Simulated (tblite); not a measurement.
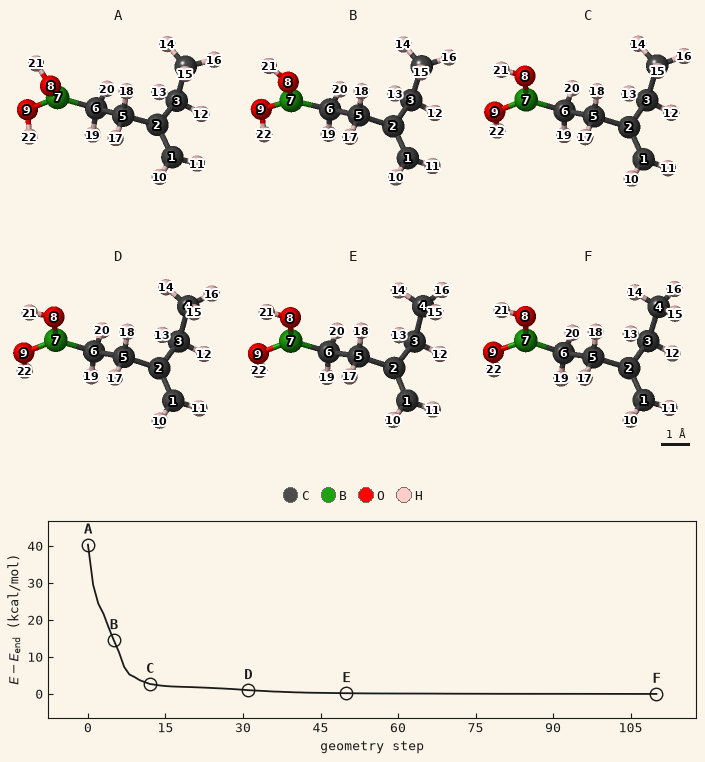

Frames of a relaxation of C6H13BO2, marked on the history of the run. A ball-and-stick model, seen face on.

Computed with GFN2-xTB geometry optimisation, gas phase (tblite). 

What happens along the run?

H15 moves most after the best rigid fit: 0.74 Å. By element the largest moves are H 0.74 Å, O 0.54 Å, C 0.17 Å, B 0.11 Å. Among the contacts that change: B7–O8 1.474 → 1.348 Å, B7–O9 1.478 → 1.363 Å, C4–H15 1.126 → 1.088 Å, O8–H21 0.996 → 0.958 Å. Among the angles between lasting bonds that change: B7–O9–H22 104.8° → 116.6°, C6–B7–O9 114.7° → 123.3°, C2–C5–C6 105.1° → 112.9°. Among other motions, groups turn about B7–O9 by about 70°, B7–O8 by about 55°, C3–C4 by about 35°. Over 110 geometry steps the energy falls by 40.4 kcal/mol. From step 0 to 5: O8 moves most (0.27 Å), energy −25.8 kcal/mol. From step 5 to 12: O atoms move most (0.25 Å), energy −11.8 kcal/mol. From step 12 to 31: H15 moves most (0.24 Å), energy −1.66 kcal/mol. From step 31 to 50: H14 moves most (0.27 Å), energy −0.83 kcal/mol. From step 50 to 110: H14 moves most (0.21 Å), energy −0.20 kcal/mol.

| step | E − E(0), kcal/mol |
| --- | --- |
| 0 | 0.00 |
| 1 | -10.86 |
| 2 | -15.97 |
| 3 | -18.68 |
| 4 | -22.42 |
| 5 | -25.85 |
| 6 | -29.08 |
| 7 | -33.05 |
| 8 | -35.09 |
| 9 | -35.80 |
| 10 | -36.64 |
| 15 | -38.24 |
| 21 | -38.58 |
| 26 | -38.90 |
| 31 | -39.35 |
| 36 | -39.73 |
| 42 | -40.01 |
| 47 | -40.12 |
| 52 | -40.21 |
| 57 | -40.25 |
| 63 | -40.27 |
| 68 | -40.29 |
| 73 | -40.32 |
| 78 | -40.33 |
| 84 | -40.34 |
| 89 | -40.35 |
| 94 | -40.35 |
| 99 | -40.36 |
| 105 | -40.37 |
| 110 | -40.38 |

The GFN2-xTB geometry optimisation behind this (22 atoms in its input) needed 0.68 s (wall time) on one thread of Arm Neoverse V2, with a peak memory of 0.18 GiB. The host was shared with other jobs, which can slow a run.
